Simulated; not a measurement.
**AlBH2 (triplet): trial inputs and their diagnosis at distance Al2–H4 = 4.185 Å**

3 inputs are run for AlBH2 (triplet) as typed; the log has to tell whether the result can be used and what must change.

Computed with an electronic-structure code, Gaussian basis. Level: the settings change from run to run.

29 further runs of the same task are left out: 2 for a mislabelled method, 21 that didn't finish, 6 set aside as unsound or not needed.

**1. The geometry**

The geometry derives from a PBE0/def2-TZVP stationary point (not a proven minimum). One bond is set to the value named and the two fragments are kept rigid.

4 atoms, charge 0, spin multiplicity 3.

Atoms are counted from 1 here; the program's logs count them from 0.

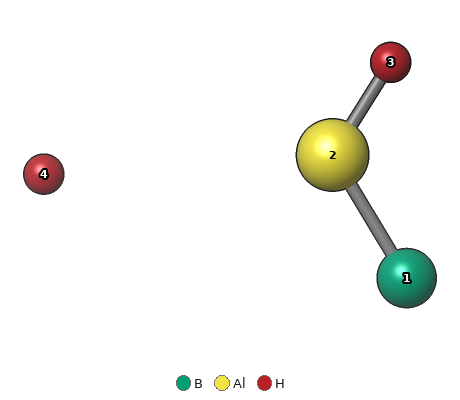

The geometry (boron teal, aluminium yellow, hydrogen red); atoms are numbered from 1 in the order of the file.

Geometry (Å):

```xyz
4
charge 0, multiplicity 3
B     0.0000   -0.0586    1.5811
Al    0.0000   -0.0586   -0.4983
H     0.0000   -1.4700   -1.2188
H     0.0000    3.6687   -2.4012
```

**2. Input 1**

The input, in.yaml:

```yaml
crystal:
  periodic: [false, false, false]
  atoms:
    - {symbol: B, position_ang: [0.000000, -0.058642, 1.581057]}
    - {symbol: Al, position_ang: [0.000000, -0.058642, -0.498271]}
    - {symbol: H, position_ang: [0.000000, -1.469969, -1.218778]}
    - {symbol: H, position_ang: [0.000000, 3.668724, -2.401156]}
basis:
  gaussian: {orbitals: STO-3G}
magnetization: {spin_polarized: false, initial_magnetization: 2}
correlation: {method: sc_nevpt2, electrons: outside_noble_gas, active_space: {window: {electrons: 4, orbitals: 4}, states: [{multiplicity: 3, weights: []}]}}
accuracy: high
```

On the command line:

```console
$ dft run in.yaml --threads 1 --pin off --events-out ev --progress --plain --max-ram 2393MiB
```

The log of the run:

```text
Error: set 0 has no weights, but each of its states needs one positive weight
```

It took 0.03 s on 1 thread of Arm Neoverse V1, shared host.

What is wrong: The run was refused. The list of states asked for (weights, spin or count) can't be met. Fix: mend what the message names.

**3. Input 2**

The input, in.yaml:

```yaml
crystal:
  periodic: [false, false, false]
  atoms:
    - {symbol: B, position_ang: [0.000000, -0.058642, 1.581057]}
    - {symbol: Al, position_ang: [0.000000, -0.058642, -0.498271]}
    - {symbol: H, position_ang: [0.000000, -1.469969, -1.218778]}
    - {symbol: H, position_ang: [0.000000, 3.668724, -2.401156]}
basis:
  gaussian: {orbitals: 6-31G}
magnetization: {spin_polarized: false, initial_magnetization: 2}
hamiltonian: {xc: {name: PBE}}
correlation: {method: sc_nevpt2, electrons: outside_noble_gas}
accuracy: high
```

Launched as before.

The log of the run:

```text
Error: this correlation method needs an active space: name one as the reference
```

It took 0.03 s on 1 thread of Arm Neoverse V1, shared host.

**Diagnosis.** The run was refused. This method needs an active space and has none. Cure: add an active_space block.

**4. Input 3**

The input, in.yaml:

```yaml
crystal:
  periodic: [false, false, false]
  atoms:
    - {symbol: B, position_ang: [0.000000, -0.058642, 1.581057]}
    - {symbol: Al, position_ang: [0.000000, -0.058642, -0.498271]}
    - {symbol: H, position_ang: [0.000000, -1.469969, -1.218778]}
    - {symbol: H, position_ang: [0.000000, 3.668724, -2.401156]}
basis:
  gaussian: {orbitals: 6-31G}
magnetization: {spin_polarized: false, initial_magnetization: 2}
correlation: {active_space: {window: {electrons: 4, orbitals: 4}, states: [{multiplicity: 3, weights: []}]}}
```

Launched as before.

The log of the run:

```text
Error: set 0 has no weights, but each of its states needs one positive weight
```

Run time: 0.03 s. Hardware: 1 thread of Arm Neoverse V1, shared host.

**Diagnosis.** The run was refused. The list of states asked for (weights, spin or count) can't be met. Fix: mend what the message names.

**5. Summary**

```tsv
input	level	ended	cause	time
1	NEVPT2(4,4)/STO-3G	refused	the list of states asked for (weights, spin or count) can't be met	0.03 s
2	'sc_nevpt2'/6-31G	refused	this method needs an active space and has none	0.03 s
3	CASSCF(4,4)/6-31G	refused	the list of states asked for (weights, spin or count) can't be met	0.03 s
```

3 refused.
